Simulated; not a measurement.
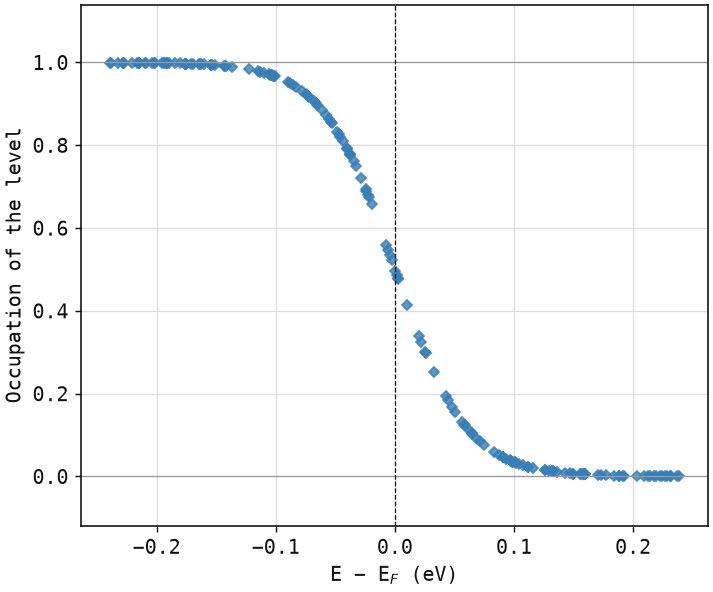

Occupations of the one-electron levels of the k mesh against their energy, from a run on Al₂TlAs₃, space group Immm (No. 71), 6 atoms in the cell, Sr2PdO3-71 type type, with the program.

Q: Which smearing scheme was used (Fermi-Dirac, Gaussian, Methfessel-Paxton or cold), and about what width?

A: Fermi-Dirac smearing with a width of 0.03 eV. The occupations stay between 0 and 1 and have long exponential tails; the slope at the Fermi level is 1/(4 × width).

The r2SCAN+rVV10 single point behind this (6 atoms in its input) took 71 s on 2 threads of AMD EPYC 7R13 (Zen 3), with a peak memory of 1.8 GiB. The host was shared with other jobs. The program was a development build.
